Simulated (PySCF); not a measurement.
# SiH2O (oxosilane) at FCI/STO-6G (functionals set, moving atoms (1, 2, 4))

Aim: the energy along one coordinate of SiH2O (oxosilane). 

The results are computed with PySCF 2.14.0.

## 1. Starting point

The species is SiH2O (4 atoms), meant as a singlet with charge 0. SMILES: `O=[SiH2]`. Geometry: relaxed at PBE0-D4/def2-TZVP.

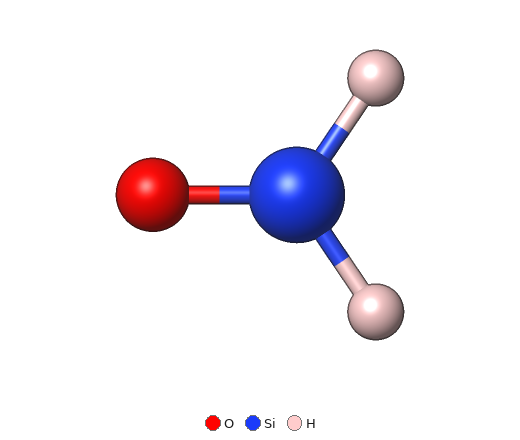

The structure, seen from a chosen angle (oxygen red, silicon blue, hydrogen pink).

## 2. An energy scan at FCI/STO-6G (functionals set, moving atoms (1, 2, 4))

Input file pes_scan.py:

```python
import numpy as np
from pyscf import cc, dft, gto, mcscf, mp, scf

symbols = ["O", "Si", "H", "H"]
xyz = np.array([
    [-0.283200, 0.413500, 1.469500],
    [-0.006700, 0.009800, 0.034900],
    [0.439900, -1.346000, -0.376200],
    [-0.150000, 0.922700, -1.128300],
])
i, j, moving = 2, 1, [0, 1, 3]
u = (xyz[j] - xyz[i]) / np.linalg.norm(xyz[j] - xyz[i])
r0 = np.linalg.norm(xyz[j] - xyz[i])
functionals = {"TPSSh": "tpssh", "BLYP": "blyp", "B3LYP": "b3lyp"}

def stable(mf, dm=None):
    for _ in range(4):
        mf.kernel(dm)
        if not mf.converged:
            mf = mf.newton().run(mf.mo_coeff, mf.mo_occ).undo_soscf()
        mo, _, ok, _ = mf.stability(return_status=True)
        if ok:
            break
        dm = mf.make_rdm1(mo, mf.mo_occ)
    return mf

def value(obj):
    return obj.e_tot if obj.converged else float("nan")

def exact(mf):
    ci = mcscf.CASCI(mf, 10, (6, 6))
    ci.fix_spin_(ss=0)
    ci.fcisolver.max_cycle = 200
    return ci.kernel()[0], 0.0

cols = ["RHF", "UHF", "MP2", "CCSD", "CCSD(T)", "UMP2", "UCCSD", "UCCSD(T)", "TPSSh", "BLYP", "B3LYP", "FCI"]
rows, s2, dw = [], [], []
dm_r = None
distances = [1.1141, 1.3369, 1.4112, 1.4855, 1.634, 2.6739, 4.4564]
for r in distances:
    x = xyz.copy()
    x[moving] += (r - r0) * u
    mol = gto.M(atom=list(zip(symbols, x)), basis="sto-6g", charge=0, spin=0, verbose=0)
    rhf = scf.RHF(mol).set(conv_tol=1e-10, max_cycle=200)
    rhf.kernel(dm_r)
    if not rhf.converged:
        rhf = rhf.newton().run(rhf.mo_coeff, rhf.mo_occ)
    dm_r = rhf.make_rdm1()
    uhf = stable(scf.UHF(mol).set(conv_tol=1e-9, max_cycle=200))
    e = [value(rhf), value(uhf)]
    for ref in (rhf, uhf):
        c = cc.CCSD(ref, frozen=6).set(max_cycle=120).run()
        e += [mp.MP2(ref, frozen=6).run().e_tot, value(c), c.e_tot + c.ccsd_t() if c.converged else float("nan")]
    for xc in functionals.values():
        e.append(value(stable(dft.UKS(mol, xc=xc).set(conv_tol=1e-8, max_cycle=80), uhf.make_rdm1())))
    e_ref, w = exact(rhf)
    rows.append(e + [e_ref])
    s2.append(uhf.spin_square()[0])
    dw.append(w)
    print(f"r = {r:.4f} A  " + "  ".join(f"{k} {v:.6f}" for k, v in zip(cols, rows[-1])) + f"  <S^2>(UHF) {s2[-1]:.3f}", flush=True)
rows = np.array(rows)
print("\nenergies relative to r = 1.4855 A, mEh")
print("r/A    " + "".join(f"{k:>10s}" for k in cols))
for r, row in zip(distances, rows):
    print(f"{r:<7.3f}" + "".join(f"{v:10.2f}" for v in (row - rows[3]) * 1000))
print("\nnon-parallelity error against FCI, mEh")
for k, d in zip(cols[:-1], (rows[:, :-1] - rows[:, -1:]).T * 1000):
    print(f"{k:>10s} {np.nanmax(d) - np.nanmin(d):10.3f}")
```

On the command line:

```bash
$ python pes_scan.py
```

The log of the run:

```text
r = 1.1141 A  RHF -363.437568  UHF -363.437568  MP2 -363.551646  CCSD -363.570374  CCSD(T) -363.575444  UMP2 -363.551646  UCCSD -363.570374  UCCSD(T) -363.575444  TPSSh -364.412777  BLYP -364.335437  B3LYP -364.381264  FCI -363.576158  <S^2>(UHF) 0.000
r = 1.3369 A  RHF -363.509347  UHF -363.509347  MP2 -363.625826  CCSD -363.645397  CCSD(T) -363.651057  UMP2 -363.625826  UCCSD -363.645397  UCCSD(T) -363.651057  TPSSh -364.488344  BLYP -364.412759  B3LYP -364.456645  FCI -363.651787  <S^2>(UHF) 0.000
r = 1.4112 A  RHF -363.513318  UHF -363.513318  MP2 -363.631118  CCSD -363.651091  CCSD(T) -363.657027  UMP2 -363.631118  UCCSD -363.651091  UCCSD(T) -363.657027  TPSSh -364.494282  BLYP -364.419603  B3LYP -364.462625  FCI -363.657774  <S^2>(UHF) 0.000
r = 1.4855 A  RHF -363.511169  UHF -363.511169  MP2 -363.630553  CCSD -363.651015  CCSD(T) -363.657272  UMP2 -363.630553  UCCSD -363.651016  UCCSD(T) -363.657272  TPSSh -364.494506  BLYP -364.420888  B3LYP -364.462924  FCI -363.658045  <S^2>(UHF) 0.000
r = 1.6340 A  RHF -363.494241  UHF -363.510420  MP2 -363.617607  CCSD -363.639358  CCSD(T) -363.646429  UMP2 -363.581656  UCCSD -363.641118  UCCSD(T) -363.644829  TPSSh -364.483583  BLYP -364.412498  B3LYP -364.452203  FCI -363.647282  <S^2>(UHF) 0.543
r = 2.6739 A  RHF -363.275416  UHF -363.391779  MP2 -363.460022  CCSD -363.503324  CCSD(T) -363.529559  UMP2 -363.451038  UCCSD -363.514830  UCCSD(T) -363.519301  TPSSh -364.353609  BLYP -364.286390  B3LYP -364.319029  FCI -363.528612  <S^2>(UHF) 1.485
r = 4.4564 A  RHF -363.137800  UHF -363.385247  MP2 -363.503692  CCSD -363.474520  CCSD(T) -363.538394  UMP2 -363.444526  UCCSD -363.507240  UCCSD(T) -363.510963  TPSSh -364.333031  BLYP -364.263213  B3LYP -364.302264  FCI -363.512893  <S^2>(UHF) 1.567

energies relative to r = 1.4855 A, mEh
r/A           RHF       UHF       MP2      CCSD   CCSD(T)      UMP2     UCCSD  UCCSD(T)     TPSSh      BLYP     B3LYP       FCI
1.114       73.60     73.60     78.91     80.64     81.83     78.91     80.64     81.83     81.73     85.45     81.66     81.89
1.337        1.82      1.82      4.73      5.62      6.22      4.73      5.62      6.22      6.16      8.13      6.28      6.26
1.411       -2.15     -2.15     -0.56     -0.08      0.25     -0.56     -0.08      0.25      0.22      1.29      0.30      0.27
1.486        0.00      0.00      0.00      0.00      0.00      0.00      0.00      0.00      0.00      0.00      0.00      0.00
1.634       16.93      0.75     12.95     11.66     10.84     48.90      9.90     12.44     10.92      8.39     10.72     10.76
2.674      235.75    119.39    170.53    147.69    127.71    179.51    136.19    137.97    140.90    134.50    143.89    129.43
4.456      373.37    125.92    126.86    176.50    118.88    186.03    143.78    146.31    161.48    157.68    160.66    145.15

non-parallelity error against FCI, mEh
       RHF    236.503
       UHF     19.231
       MP2     59.389
      CCSD     32.589
   CCSD(T)     26.354
      UMP2     53.061
     UCCSD      8.129
  UCCSD(T)      8.596
     TPSSh     16.481
      BLYP     14.896
     B3LYP     15.735
```

It took 5.8 min on 1 thread of Intel Xeon at 2.50GHz (Skylake/Cascade Lake), shared host; peak memory 0.27 GiB.

Energies in eV from each method's first point:

```
distance (Å)    RHF    UHF    MP2   CCSD  CCSD(T)   UMP2  UCCSD  UCCSD(T)  TPSSh   BLYP  B3LYP    FCI
       1.114   0.00   0.00   0.00   0.00     0.00   0.00   0.00      0.00   0.00   0.00   0.00   0.00
       1.337  -1.95  -1.95  -2.02  -2.04    -2.06  -2.02  -2.04     -2.06  -2.06  -2.10  -2.05  -2.06
       1.411  -2.06  -2.06  -2.16  -2.20    -2.22  -2.16  -2.20     -2.22  -2.22  -2.29  -2.21  -2.22
       1.486  -2.00  -2.00  -2.15  -2.19    -2.23  -2.15  -2.19     -2.23  -2.22  -2.33  -2.22  -2.23
       1.634  -1.54  -1.98  -1.79  -1.88    -1.93  -0.82  -1.93     -1.89  -1.93  -2.10  -1.93  -1.94
       2.674   4.41   1.25   2.49   1.82     1.25   2.74   1.51      1.53   1.61   1.33   1.69   1.29
       4.456   8.16   1.42   1.30   2.61     1.01   2.91   1.72      1.75   2.17   1.97   2.15   1.72
```

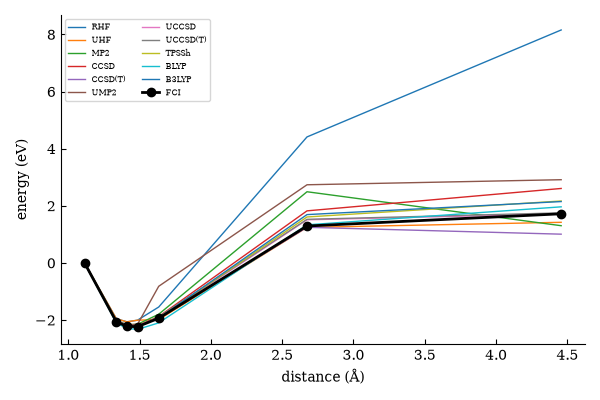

The curves of all methods.
